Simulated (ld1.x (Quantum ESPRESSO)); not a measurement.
## Al: pseudopotential generation

System: aluminium (Al, Z = 13), core [Ne], reference valence 3s1.75 3p1.25, valence charge 3.
Method: TM potential, PBE, non-relativistic, made with ld1.x (Quantum ESPRESSO) 7.5.

Input:
```
 &input
   title='Al', zed=13., rel=0, dft='PBE', iswitch=3,
   config='[Ne] 3s1.75 3p1.25 3d-2',
   nld=3, rlderiv=2.75, eminld=-3.0, emaxld=5.0, deld=0.02
 /
 &inputp
   pseudotype=2, tm=.true., lloc=0,
   nlcc=.true., new_core_ps=.true., rcore=1.25,
   file_pseudopw='Al.UPF', file_wfcaegen='ae.wfc', file_wfcncgen='nc.wfc', file_beta='beta', file_chi='chi'
 /
3
3P  2  1   1.25   0.00  2.55  2.55  0.0
3D  3  2  -2.00  -0.15  2.05  2.05  0.0
3S  1  0   1.75   0.00  1.85  1.85  0.0
 &test
   configts(1)='3s1.75 3p1.25'
 /
```

Input of the test run:
```
 &input
   title='Al', zed=13., rel=0, dft='PBE', iswitch=2,
   config='[Ne] 3s1.75 3p1.25 3d-2'
 /
 &test
   file_pseudo='Al.UPF', nconf=8,
   configts(1)='3s1.75 3p1.25',
   configts(2)='3s2 3p1',
   configts(3)='3s2 3p0',
   configts(4)='3s1 3p0',
   configts(5)='3s1 3p1',
   configts(6)='3s2 3p1.3',
   configts(7)='3s2 3p0.5',
   configts(8)='3s0 3p3'
 /
```

Hardware: 1 CPU thread, shared host.

Launched with:
```bash
ld1.x < Al.in > Al.out
```

The program's output:
```
     Program LD1 v.7.5
     --------------------------- All-electron run ----------------------------

     Al

     atomic number is 13.00
     dft =PBE   lsd =0 sic =0 latt =0  beta=0.20 tr2=1.0E-14
     Exchange-correlation= PBE
                           (   1   4   3   4   0   0   0)
     mesh =1135 r(mesh) = 100.48924 a.u. xmin = -7.00 dx = 0.01250
     1 Ry =  13.60569312 eV

     n l     nl                  e(Ry)          e(Ha)          e(eV)
     1 0     1S 1( 2.00)      -110.8479       -55.4240     -1508.1626
     2 0     2S 1( 2.00)        -7.9514        -3.9757      -108.1837
     2 1     2P 1( 6.00)        -5.1557        -2.5779       -70.1475
     3 0     3S 1( 1.75)        -0.5841        -0.2920        -7.9469
     3 1     3P 1( 1.25)        -0.2121        -0.1061        -2.8859

     final scf error:  8.4E-15 reached in  29 iterations

     Etot =    -484.358692 Ry,    -242.179346 Ha,   -6590.035729 eV

     Ekin =     483.570025 Ry,     241.785013 Ha,    6579.305369 eV
     Encl =   -1156.376146 Ry,    -578.188073 Ha,  -15733.298976 eV
     Eh   =     225.201308 Ry,     112.600654 Ha,    3064.019893 eV
     Exc  =     -36.753880 Ry,     -18.376940 Ha,    -500.062016 eV

     normalization and overlap integrals

     s(1S/1S) =  1.000000  <r> =   0.1205  <r2> =    0.0196  r(max) =   0.0789
     s(2S/2S) =  1.000000  <r> =   0.6278  <r2> =    0.4725  r(max) =   0.4954
     s(2P/2P) =  1.000000  <r> =   0.6037  <r2> =    0.4633  r(max) =   0.4317
     s(3S/3S) =  1.000000  <r> =   2.5352  <r2> =    7.5019  r(max) =   2.0856
     s(3P/3P) =  1.000000  <r> =   3.3997  <r2> =   13.9176  r(max) =   2.6118

     ------------------------ End of All-electron run ------------------------

     --------------------- Generating NC pseudopotential ---------------------

      Generating local pot.: lloc=0, matching radius rcloc =   1.8500

      Computing core charge for nlcc:

       r > 1.26 : true rho core
      Core charge pseudized with two Bessel functions
      Integrated core pseudo-charge :   4.06

      Wfc   3P  rcut= 2.547  Using Troullier-Martins method

      Wfc   3D  rcut= 2.034  Using Troullier-Martins method

     ------------------- End of pseudopotential generation -------------------

     --------------------------- All-electron run ----------------------------

     Al

     atomic number is 13.00
     dft =PBE   lsd =0 sic =0 latt =0  beta=0.20 tr2=1.0E-14
     Exchange-correlation= PBE
                           (   1   4   3   4   0   0   0)
     mesh =1135 r(mesh) = 100.48924 a.u. xmin = -7.00 dx = 0.01250
     1 Ry =  13.60569312 eV

     n l     nl                  e(Ry)          e(Ha)          e(eV)
     1 0     1S 1( 2.00)      -110.8479       -55.4240     -1508.1626
     2 0     2S 1( 2.00)        -7.9514        -3.9757      -108.1837
     2 1     2P 1( 6.00)        -5.1557        -2.5779       -70.1475
     3 0     3S 1( 1.75)        -0.5841        -0.2920        -7.9469
     3 1     3P 1( 1.25)        -0.2121        -0.1061        -2.8859

     final scf error:  8.4E-15 reached in  29 iterations

     Etot =    -484.358692 Ry,    -242.179346 Ha,   -6590.035729 eV

     Ekin =     483.570025 Ry,     241.785013 Ha,    6579.305369 eV
     Encl =   -1156.376146 Ry,    -578.188073 Ha,  -15733.298976 eV
     Eh   =     225.201308 Ry,     112.600654 Ha,    3064.019893 eV
     Exc  =     -36.753880 Ry,     -18.376940 Ha,    -500.062016 eV

     normalization and overlap integrals

     s(1S/1S) =  1.000000  <r> =   0.1205  <r2> =    0.0196  r(max) =   0.0789
     s(2S/2S) =  1.000000  <r> =   0.6278  <r2> =    0.4725  r(max) =   0.4954
     s(2P/2P) =  1.000000  <r> =   0.6037  <r2> =    0.4633  r(max) =   0.4317
     s(3S/3S) =  1.000000  <r> =   2.5352  <r2> =    7.5019  r(max) =   2.0856
     s(3P/3P) =  1.000000  <r> =   3.3997  <r2> =   13.9176  r(max) =   2.6118

     ------------------------ End of All-electron run ------------------------

     Computing logarithmic derivative in   2.76301
     Computing logarithmic derivative in   2.76301
     Computing the partial wave expansion
       no projector for channel:   0
     R is outside the sphere for l=    1 j= 0.00
     R is outside the sphere for l=    2 j= 0.00

     ---------------------- Testing the pseudopotential ----------------------

     Al

     atomic number is 13.00   valence charge is  3.00
     dft =PBE   lsd =0 sic =0 latt =0  beta=0.20 tr2=1.0E-14
     mesh =1135 r(mesh) = 100.48924 xmin = -7.00 dx = 0.01250

     n l     nl             e AE (Ry)        e PS (Ry)    De AE-PS (Ry)
     1 0     3S   1( 1.75)       -0.58409       -0.58409       -0.00000
     2 1     3P   1( 1.25)       -0.21211       -0.21211       -0.00000

     eps = 3.9E-15  iter = 14

     Etot =    -484.358692 Ry,    -242.179346 Ha,   -6590.035729 eV
     Etotps =    -9.858739 Ry,      -4.929369 Ha,    -134.134973 eV

     Ekin =       1.299897 Ry,       0.649949 Ha,      17.686002 eV
     Encl =      -6.587517 Ry,      -3.293759 Ha,     -89.627740 eV
     Ehrt =       2.830909 Ry,       1.415455 Ha,      38.516481 eV
     Ecxc =      -7.368390 Ry,      -3.684195 Ha,    -100.252054 eV
     (Ecc =      -6.030628 Ry,      -3.015314 Ha,     -82.050878 eV)
     Epseu=      -0.033638 Ry,      -0.016819 Ha,      -0.457663 eV

     ---------------------- End of pseudopotential test ----------------------
```

Output of the test run (extracts):
```
     ---------------------- Testing the pseudopotential ----------------------

     Al

     atomic number is 13.00   valence charge is  3.00
     dft =PBE   lsd =0 sic =0 latt =0  beta=0.20 tr2=1.0E-14
     mesh =1135 r(mesh) = 100.48924 xmin = -7.00 dx = 0.01250

     n l     nl             e AE (Ry)        e PS (Ry)    De AE-PS (Ry)
     1 0     3S   1( 1.75)       -0.58409       -0.58409       -0.00000
     2 1     3P   1( 1.25)       -0.21211       -0.21211       -0.00000

     eps = 3.8E-15  iter = 14

     Etot =    -484.358692 Ry,    -242.179346 Ha,   -6590.035727 eV
     Etotps =    -9.858739 Ry,      -4.929369 Ha,    -134.134973 eV

     Ekin =       1.299897 Ry,       0.649949 Ha,      17.686002 eV
     Encl =      -6.587517 Ry,      -3.293759 Ha,     -89.627740 eV
     Ehrt =       2.830909 Ry,       1.415455 Ha,      38.516481 eV
     Ecxc =      -7.368390 Ry,      -3.684195 Ha,    -100.252054 eV
     (Ecc =      -6.030628 Ry,      -3.015314 Ha,     -82.050878 eV)
     Epseu=      -0.033638 Ry,      -0.016819 Ha,      -0.457663 eV

     ---------------------- End of pseudopotential test ----------------------

     ---------------------- Testing the pseudopotential ----------------------

     Al

     atomic number is 13.00   valence charge is  3.00
     dft =PBE   lsd =0 sic =0 latt =0  beta=0.20 tr2=1.0E-14
     mesh =1135 r(mesh) = 100.48924 xmin = -7.00 dx = 0.01250

     n l     nl             e AE (Ry)        e PS (Ry)    De AE-PS (Ry)
     1 0     3S   1( 2.00)       -0.56816       -0.56817        0.00001
     2 1     3P   1( 1.00)       -0.19991       -0.19997        0.00006

     eps = 5.9E-15  iter = 14

     Etot =    -484.451227 Ry,    -242.225613 Ha,   -6591.294722 eV
     Etotps =    -9.951267 Ry,      -4.975633 Ha,    -135.393884 eV
     dEtot_ae =      -0.092534 Ry
     dEtot_ps =      -0.092528 Ry,   Delta E=      -0.000006 Ry

     Ekin =       1.244192 Ry,       0.622096 Ha,      16.928093 eV
     Encl =      -6.655695 Ry,      -3.327848 Ha,     -90.555346 eV
     Ehrt =       2.878675 Ry,       1.439338 Ha,      39.166374 eV
     Ecxc =      -7.392838 Ry,      -3.696419 Ha,    -100.584691 eV
     (Ecc =      -6.030628 Ry,      -3.015314 Ha,     -82.050878 eV)
     Epseu=      -0.025601 Ry,      -0.012800 Ha,      -0.348314 eV

     ---------------------- End of pseudopotential test ----------------------

     ---------------------- Testing the pseudopotential ----------------------

     Al

     atomic number is 13.00   valence charge is  3.00
     dft =PBE   lsd =0 sic =0 latt =0  beta=0.20 tr2=1.0E-14
     mesh =1135 r(mesh) = 100.48924 xmin = -7.00 dx = 0.01250

     n l     nl             e AE (Ry)        e PS (Ry)    De AE-PS (Ry)
     1 0     3S   1( 2.00)       -1.08665       -1.08611       -0.00054
     2 1     3P   1( 0.00)       -0.66626       -0.66608       -0.00017

     eps = 9.3E-16  iter =  9

     Etot =    -484.027052 Ry,    -242.013526 Ha,   -6585.523529 eV
     Etotps =    -9.527140 Ry,      -4.763570 Ha,    -129.623349 eV
     dEtot_ae =       0.331640 Ry
     dEtot_ps =       0.331598 Ry,   Delta E=       0.000042 Ry

     Ekin =       0.852431 Ry,       0.426215 Ha,      11.597914 eV
     Encl =      -4.856990 Ry,      -2.428495 Ha,     -66.082722 eV
     Ehrt =       1.509937 Ry,       0.754968 Ha,      20.543739 eV
     Ecxc =      -7.032518 Ry,      -3.516259 Ha,     -95.682281 eV
     (Ecc =      -6.030628 Ry,      -3.015314 Ha,     -82.050878 eV)

     ---------------------- End of pseudopotential test ----------------------

     ---------------------- Testing the pseudopotential ----------------------

     Al

     atomic number is 13.00   valence charge is  3.00
     dft =PBE   lsd =0 sic =0 latt =0  beta=0.20 tr2=1.0E-14
     mesh =1135 r(mesh) = 100.48924 xmin = -7.00 dx = 0.01250

     n l     nl             e AE (Ry)        e PS (Ry)    De AE-PS (Ry)
     1 0     3S   1( 1.00)       -1.74228       -1.74127       -0.00101
     2 1     3P   1( 0.00)       -1.26472       -1.26468       -0.00004

     eps = 7.1E-16  iter =  6

     Etot =    -482.616477 Ry,    -241.308238 Ha,   -6566.331682 eV
     Etotps =    -8.117431 Ry,      -4.058716 Ha,    -110.443276 eV
     dEtot_ae =       1.742215 Ry
     dEtot_ps =       1.741308 Ry,   Delta E=       0.000908 Ry

     Ekin =       0.498235 Ry,       0.249117 Ha,       6.778827 eV
     Encl =      -2.496794 Ry,      -1.248397 Ha,     -33.970615 eV
     Ehrt =       0.406359 Ry,       0.203179 Ha,       5.528790 eV
     Ecxc =      -6.525230 Ry,      -3.262615 Ha,     -88.780277 eV
     (Ecc =      -6.030628 Ry,      -3.015314 Ha,     -82.050878 eV)

     ---------------------- End of pseudopotential test ----------------------

     ---------------------- Testing the pseudopotential ----------------------

     Al

     atomic number is 13.00   valence charge is  3.00
     dft =PBE   lsd =0 sic =0 latt =0  beta=0.20 tr2=1.0E-14
     mesh =1135 r(mesh) = 100.48924 xmin = -7.00 dx = 0.01250

     n l     nl             e AE (Ry)        e PS (Ry)    De AE-PS (Ry)
     1 0     3S   1( 1.00)       -1.14475       -1.14394       -0.00082
     2 1     3P   1( 1.00)       -0.71685       -0.71624       -0.00061

     eps = 9.4E-16  iter =  8

     Etot =    -483.602832 Ry,    -241.801416 Ha,   -6579.751720 eV
     Etotps =    -9.103205 Ry,      -4.551602 Ha,    -123.855408 eV
     dEtot_ae =       0.755861 Ry
     dEtot_ps =       0.755534 Ry,   Delta E=       0.000327 Ry

     Ekin =       1.135918 Ry,       0.567959 Ha,      15.454952 eV
     Encl =      -4.636716 Ry,      -2.318358 Ha,     -63.085731 eV
     Ehrt =       1.385270 Ry,       0.692635 Ha,      18.847564 eV
     Ecxc =      -6.939907 Ry,      -3.469954 Ha,     -94.422250 eV
     (Ecc =      -6.030628 Ry,      -3.015314 Ha,     -82.050878 eV)
     Epseu=      -0.047770 Ry,      -0.023885 Ha,      -0.649944 eV

     ---------------------- End of pseudopotential test ----------------------

     ---------------------- Testing the pseudopotential ----------------------

     Al

     atomic number is 13.00   valence charge is  3.00
     dft =PBE   lsd =0 sic =0 latt =0  beta=0.20 tr2=1.0E-14
     mesh =1135 r(mesh) = 100.48924 xmin = -7.00 dx = 0.01250

     n l     nl             e AE (Ry)        e PS (Ry)    De AE-PS (Ry)
     1 0     3S   1( 2.00)       -0.43907       -0.43915        0.00008
     2 1     3P   1( 1.30)       -0.08526       -0.08533        0.00007

     eps = 7.0E-15  iter = 13

     Etot =    -484.493613 Ry,    -242.246807 Ha,   -6591.871424 eV
     Etotps =    -9.993676 Ry,      -4.996838 Ha,    -135.970883 eV
     dEtot_ae =      -0.134921 Ry
     dEtot_ps =      -0.134937 Ry,   Delta E=       0.000016 Ry

     Ekin =       1.300857 Ry,       0.650429 Ha,      17.699066 eV
     Encl =      -7.083071 Ry,      -3.541536 Ha,     -96.370091 eV
     Ehrt =       3.294418 Ry,       1.647209 Ha,      44.822835 eV
     Ecxc =      -7.477529 Ry,      -3.738765 Ha,    -101.736968 eV
     (Ecc =      -6.030628 Ry,      -3.015314 Ha,     -82.050878 eV)
     Epseu=      -0.028350 Ry,      -0.014175 Ha,      -0.385725 eV

     ---------------------- End of pseudopotential test ----------------------

     ---------------------- Testing the pseudopotential ----------------------

     Al

     atomic number is 13.00   valence charge is  3.00
     dft =PBE   lsd =0 sic =0 latt =0  beta=0.20 tr2=1.0E-14
     mesh =1135 r(mesh) = 100.48924 xmin = -7.00 dx = 0.01250

     n l     nl             e AE (Ry)        e PS (Ry)    De AE-PS (Ry)
     1 0     3S   1( 2.00)       -0.81366       -0.81343       -0.00023
     2 1     3P   1( 0.50)       -0.41975       -0.41970       -0.00004

     eps = 2.0E-15  iter = 10

     Etot =    -484.297604 Ry,    -242.148802 Ha,   -6589.204577 eV
     Etotps =    -9.797637 Ry,      -4.898819 Ha,    -133.303645 eV
     dEtot_ae =       0.061088 Ry
     dEtot_ps =       0.061101 Ry,   Delta E=      -0.000013 Ry

     Ekin =       1.086976 Ry,       0.543488 Ha,      14.789058 eV
     Encl =      -5.817085 Ry,      -2.908543 Ha,     -79.145480 eV
     Ehrt =       2.173104 Ry,       1.086552 Ha,      29.566580 eV
     Ecxc =      -7.224084 Ry,      -3.612042 Ha,     -98.288666 eV
     (Ecc =      -6.030628 Ry,      -3.015314 Ha,     -82.050878 eV)
     Epseu=      -0.016547 Ry,      -0.008274 Ha,      -0.225137 eV

     ---------------------- End of pseudopotential test ----------------------

     ---------------------- Testing the pseudopotential ----------------------

     Al

     atomic number is 13.00   valence charge is  3.00
     dft =PBE   lsd =0 sic =0 latt =0  beta=0.20 tr2=1.0E-14
     mesh =1135 r(mesh) = 100.48924 xmin = -7.00 dx = 0.01250

     n l     nl             e AE (Ry)        e PS (Ry)    De AE-PS (Ry)
     1 0     3S   1( 0.00)       -0.67934       -0.67920       -0.00014
     2 1     3P   1( 3.00)       -0.28601       -0.28559       -0.00042

     eps = 1.0E-15  iter = 11

     Etot =    -483.688095 Ry,    -241.844047 Ha,   -6580.911787 eV
     Etotps =    -9.187877 Ry,      -4.593939 Ha,    -125.007435 eV
     dEtot_ae =       0.670597 Ry
     dEtot_ps =       0.670862 Ry,   Delta E=      -0.000264 Ry

     Ekin =       1.759298 Ry,       0.879649 Ha,      23.936471 eV
     Encl =      -6.184606 Ry,      -3.092303 Ha,     -84.145850 eV
     Ehrt =       2.573738 Ry,       1.286869 Ha,      35.017485 eV
     Ecxc =      -7.228256 Ry,      -3.614128 Ha,     -98.345434 eV
     (Ecc =      -6.030628 Ry,      -3.015314 Ha,     -82.050878 eV)
     Epseu=      -0.108051 Ry,      -0.054025 Ha,      -1.470108 eV

     ---------------------- End of pseudopotential test ----------------------
```

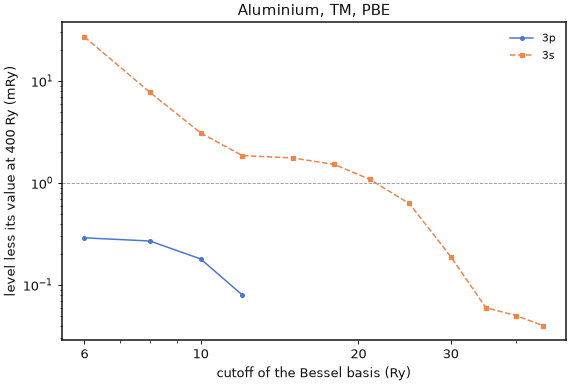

Fig. 1: The pseudo-atom Hamiltonian at the reference potential is diagonalised in spherical Bessel functions (20 bohr box) up to the cutoff. Curves: distance of each valence level from its value at 400 Ry.

- Cutoffs from which each level stays within 1 mRy: 3p: 6 Ry or less; 3s: 25 Ry.
- Hardest occupied shell: 3s: its level needs 25 Ry to come within 1 mRy, against 6 Ry or less for 3p.
- Cutoffs for 10 and 1 mRy in the occupation-weighted sum of levels: 10 Ry and 30 Ry, on the ladder of cutoffs that was run.

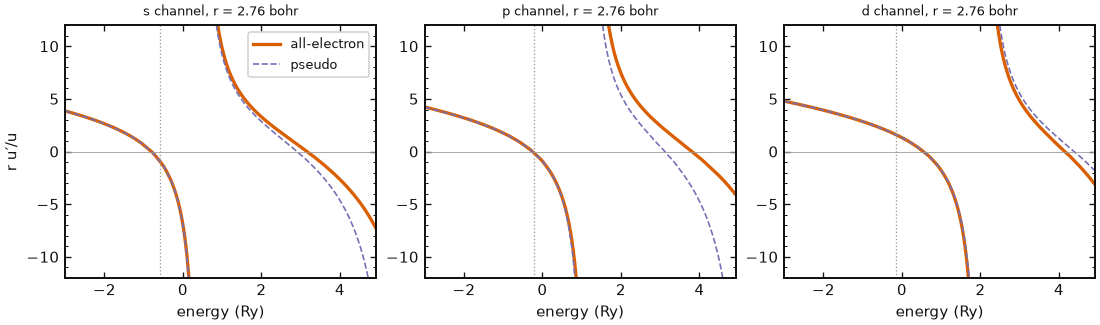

Fig. 2: Logarithmic derivatives r u′/u at the test radius against energy, all-electron atom (solid) and pseudo-atom (dashed). Here u = r R(r). The dotted line marks the reference energy of the channel.

- Zeros of the logarithmic derivative: s: all-electron -0.8 and 3.2 Ry, pseudo -0.8 and 2.9 Ry; p: all-electron -0.2 and 3.8 Ry, pseudo -0.2 and 3.1 Ry; d: all-electron 0.5 and 4.1 Ry, pseudo 0.5 and 4.4 Ry.
- Poles, where the radial function vanishes at the test radius: s: all-electron at 0.5 Ry, pseudo at 0.4 Ry; p: all-electron at 1.2 Ry, pseudo at 1.1 Ry; d: all-electron at 2.0 Ry, pseudo at 2.1 Ry.

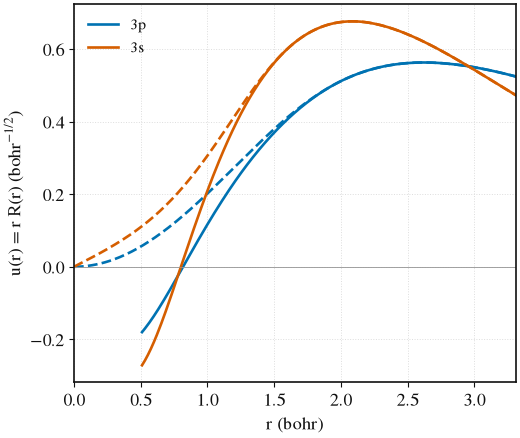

Fig. 3: Partial waves u(r) = r R(r), all-electron (solid) and pseudo (dashed). The innermost oscillations of some all-electron curves aren't drawn. Reference configuration 3s1.75 3p1.25.

- Matching radii: 3p at 2.55 bohr; 3s at 1.85 bohr. The curves merge smoothly, so the plot gives these only roughly.
- Nodes of the pseudo-waves: 3p has no node; 3s has no node.

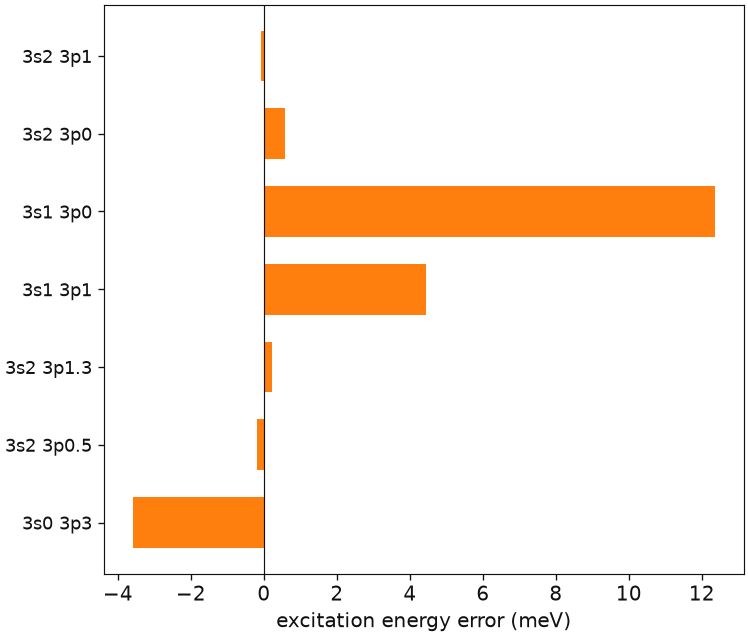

Fig. 4: Errors, all-electron minus pseudo, of the energies of valence configurations relative to the unpolarised reference 3s1.75 3p1.25.

- Worst configuration: 3s1 3p0 (charge +2): the error is +12 meV on an all-electron energy of +23.70 eV relative to the reference, or 0.052 %.
- Errors in meV: 3s2 3p1: -0.1; 3s2 3p0: +0.6; 3s1 3p0: +12; 3s1 3p1: +4.4; 3s2 3p1.3: +0.2; 3s2 3p0.5: -0.2; 3s0 3p3: -3.6.

Key numbers:

- outcome: generated
- cutoffs needed: 10 Ry and 30 Ry (the cutoffs, on a coarse ladder, from which the occupation-weighted sum of valence levels, in a spherical-Bessel basis at the reference potential, stays within 10 and 1 mRy of its value at 400 Ry); ghost states and empty shells don't enter this sum
- ghost test: no ghost state below the valence levels in the p, d, s, f channels (spherical-Bessel basis up to 400 Ry, 20 bohr box)
- largest excitation error: +12 meV (all-electron minus pseudo) for 3s1 3p0, out of 7 test configurations
- range over which the phases arctan(r u′/u) at the test radius agree within 0.05 rad (a looser test near the poles than one of phase shifts): s: up to about 2.1 Ry; p: up to about 2.0 Ry; d: up to about 3.3 Ry
- wall time: 0.66 s
